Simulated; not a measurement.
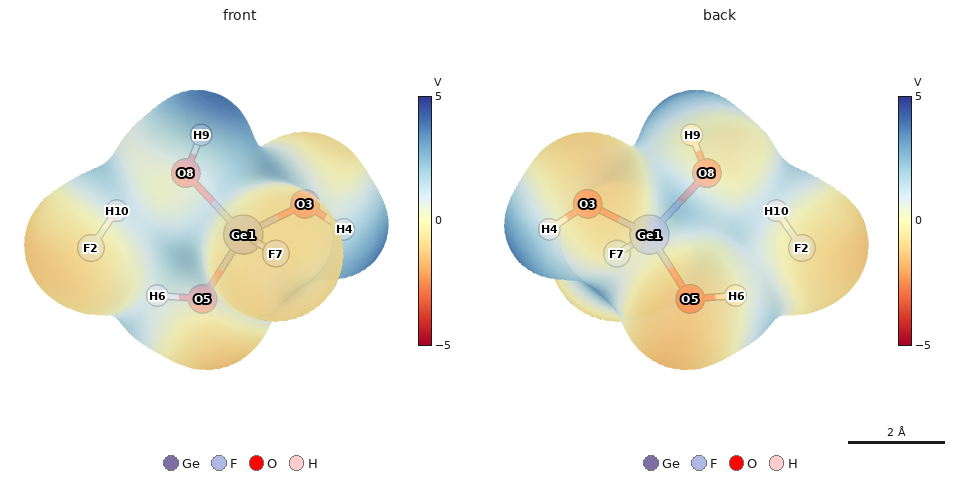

Figure 1: FGeH3O3···HF. The molecular electrostatic potential painted on the density surface at 0.004 e/bohr³, seen from the front and from behind; the colour scale runs from red (negative) to blue (positive).

Computed with an electronic-structure code, RKS B3LYP-D4/def2-SVP.

The calculation's input:

```
crystal:
  periodic: [false, false, false]
  atoms:
    - { symbol: Ge, position_ang: [0.58496, 0.196962, -0.19692] }
    - { symbol: F, position_ang: [-1.182502, 0.748619, 2.017873] }
    - { symbol: O, position_ang: [1.735177, 0.092031, -1.520462] }
    - { symbol: H, position_ang: [1.52916, -0.6191, -2.142722] }
    - { symbol: O, position_ang: [-0.928177, 0.902965, -0.709414] }
    - { symbol: H, position_ang: [-1.499303, 1.003208, 0.069663] }
    - { symbol: F, position_ang: [0.335127, -1.41926, 0.386614] }
    - { symbol: O, position_ang: [1.364382, 1.16075, 1.065806] }
    - { symbol: H, position_ang: [2.326133, 1.059096, 1.066891] }
    - { symbol: H, position_ang: [-0.421156, 1.16193, 2.351272] }
basis:
  gaussian: { orbitals: def2-SVP }
hamiltonian:
  xc: b3lyp
  dispersion: d4
relax:
  f_tol: 0.03
  max_steps: 50
output:
  orbitals: {}
```

Launched as:

```sh
dft run input.yaml --threads 4 --pin off --max-ram 5120MiB --backend cpu --events-out ev --progress --plain --runs-dir out
```

The fields are those of the run's last geometry, not of the input's.

### Which sites attract a positive test charge, and which a negative one?

A positive charge is drawn to the negative regions and a negative charge to the positive ones. The most negative region (about −1.5 V) lies over O5, the most positive (about +4.0 V) over H9. O5 is a likely acceptor of a hydrogen bond.

Cost: a run of the B3LYP-D4/def2-SVP relaxation behind this (10 atoms in its input) took 37 s (wall time) on 4 threads of Arm Neoverse V1, with a peak memory of 0.34 GiB. The host was shared with other jobs. The program was a development build.
